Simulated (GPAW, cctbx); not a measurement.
# Convergence of structure factors with the k-point mesh: BaIrO₃

BaIrO₃, cubic, space group Pm3̄m (No. 221), a = 4.069 Å. Three structure factors of the conventional cell, by PBE in GPAW, with meshes from 2 × 2 × 2 to 5 × 5 × 5 at a cutoff of 550 eV. The geometry is the one relaxed with PBE.

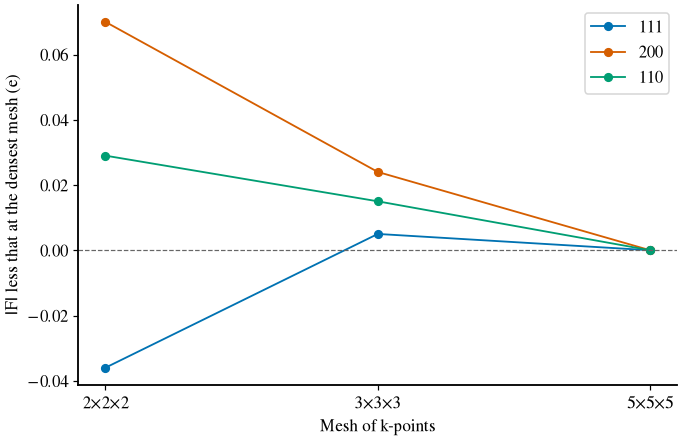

At 2 × 2 × 2 the worst of the three is off by 0.070 e from the last run. From 3 × 3 × 3 on, all three stay within 0.05 e of it. Bonding changes these structure factors by 0.72, 0.39 and 0.37 e.

Values given without a source come from calculations.

Run times and hardware (BaIrO3), on shared hosts:

| program | run | level | atoms | k-mesh | cutoff | hardware | runs | wall time |
| --- | --- | --- | --- | --- | --- | --- | --- | --- |
| GPAW | SCF and density | PBE | 5 | 5×5×5 | 550 eV | 4 MPI ranks of AMD EPYC 9B14 (Zen 4) | 1 | 7.8 s |
| cctbx | structure factors | – | – | – | – | 1 thread of AMD EPYC 9B14 (Zen 4) | 3 | 0.22 to 0.27 s each |
| GPAW | SCF and density | PBE | 5 | 2×2×2 | 550 eV | 4 MPI ranks of AMD EPYC 9B14 (Zen 4) | 1 | 7 s |
| GPAW | SCF and density | PBE | 5 | 3×3×3 | 550 eV | 4 MPI ranks of AMD EPYC 9B14 (Zen 4) | 1 | 6.9 s |

Each time is that of one step. Some steps read the files of earlier runs, which need not all be listed here.
